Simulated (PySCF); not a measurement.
**C$_{3}$H$_{8}$GeOS: density, localisation and related maps**

The calculation's input:

```
{"job": {"kind": "uv", "xc": "PBE0", "basis": "def2-SVPD", "nstates": 8, "ntriplets": 3}, "charge": 0, "multiplicity": 1}
C     -1.715321    -0.949580    -0.015202
C     -0.495961    -0.071200     0.085183
O      0.661118    -0.773454     0.205721
Ge     2.195210    -0.188361    -0.475330
C     -0.594547     1.254199     0.738659
S     -0.434857     1.359457    -1.053878
H     -1.819972    -1.518108     0.908018
H     -1.595138    -1.648195    -0.840485
H     -2.605933    -0.349143    -0.177781
H      3.073235    -1.260260     0.073821
H      2.535378     1.165738     0.073596
H      2.085631    -0.202274    -1.965937
H      0.263475     1.601215     1.302354
H     -1.552994     1.579494     1.119097
```

Run with:

```sh
OMP_NUM_THREADS=1 python probes_run.py task.json out
```

Geometry: GFN2-xTB.

These are results of PBE0/def2-SVPD, SCF density, gas phase (PySCF), not measurements.

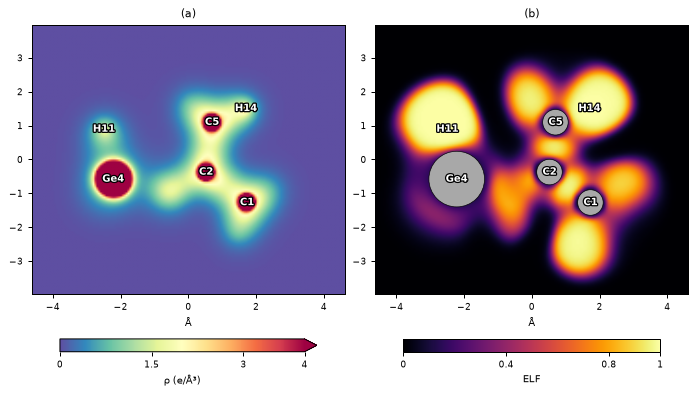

Figure 1. (a) electron density; (b) ELF on the plane of atoms C1, C2 and C5. Grey discs cover the atomic cores in the ELF map.

Interpret the plot.

Answer.
- Atoms in the plane: C, Ge and H.
- C–C (1.48 Å): ρ is about 1.8 e/Å³ halfway; the ELF peaks at about 0.95 between the atoms: a covalent bond.
- C–H (1.08 Å): ρ at the midpoint is about 2 e/Å³; the ELF climbs to about 1 towards the hydrogen, as it does in any bond to H (a covalent bond by its length).
- Ge–H (1.50 Å): the density is about 1.1 e/Å³ at the midpoint; the ELF climbs to about 1 towards the hydrogen.
- The ELF also peaks beside O3, away from the bonds: lone-pair regions.

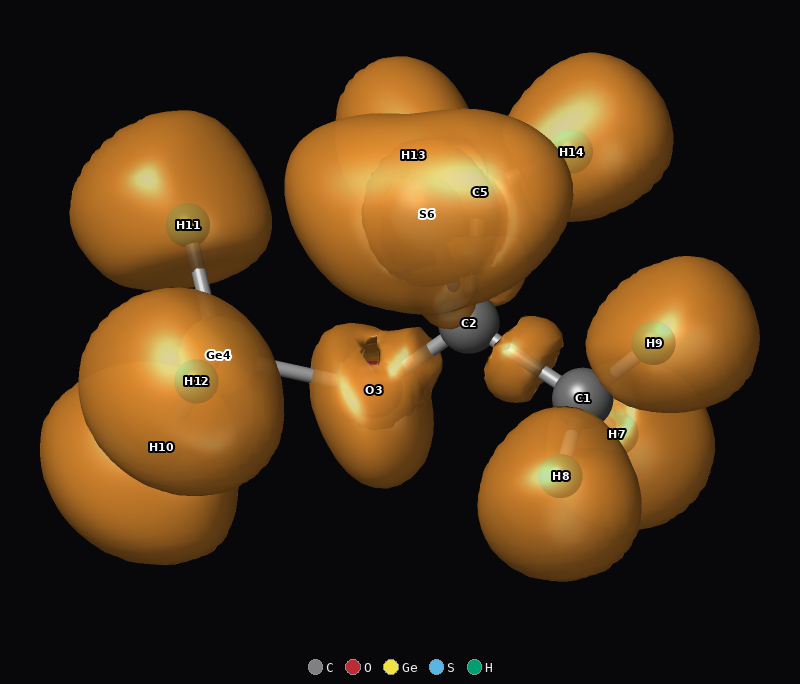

Figure 2. Isosurface of the electron localisation function at 0.75 (orange), seen at a tilt. Only the valence region is drawn (cores and ρ < 0.01 e/Å³ removed).

Describe the localisation domains.

Answer. The ELF exceeds this value in two regions between bonded C–C atoms (shared pairs), eight regions around hydrogen nuclei, one region on O in which the atom's valence shell and bonds are merged and one region on S in which the atom's valence shell and bonds are merged. Profiles from the grid: C–O (1.36 Å): the ELF peaks at about 0.90 between the atoms; a polar covalent bond.

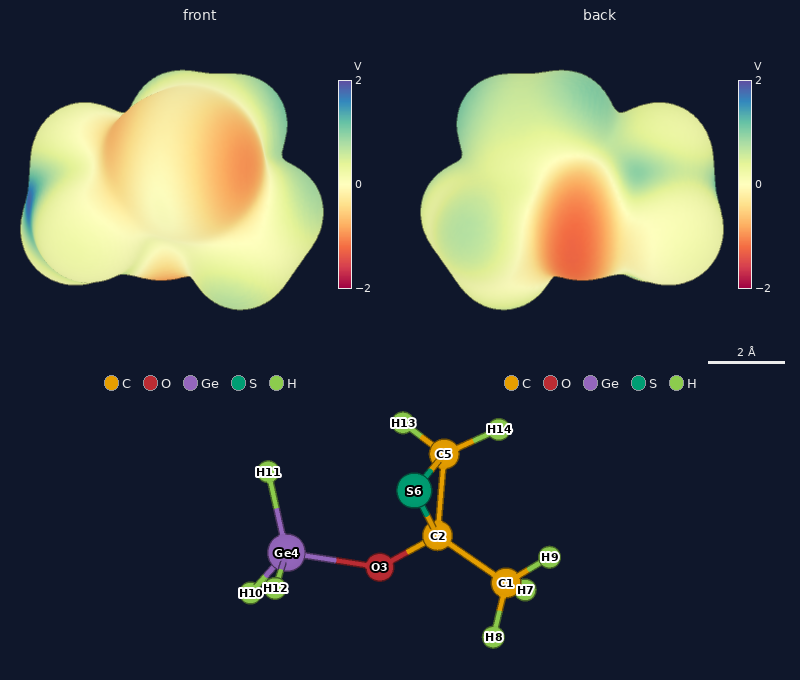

Figure 3. The electrostatic potential painted on the density surface at 0.002 e/bohr³, seen from the front and from behind; red is negative and blue positive. The bare structure is drawn below in the same view.

Describe the electrostatic potential map.

Answer. The most negative region (about −1.2 V) lies over O3, the most positive (about +1.6 V) over Ge4. O3 is a likely acceptor of a hydrogen bond.

How polar is the molecule by this calculation?

Answer. Its dipole moment is 0.87 D.

Time and hardware: the TDDFT PBE0/def2-SVPD run behind this (14 atoms in its input) took 76 s on one thread of Arm Neoverse N1, with a peak memory of 0.84 GiB. The host was shared with other jobs.
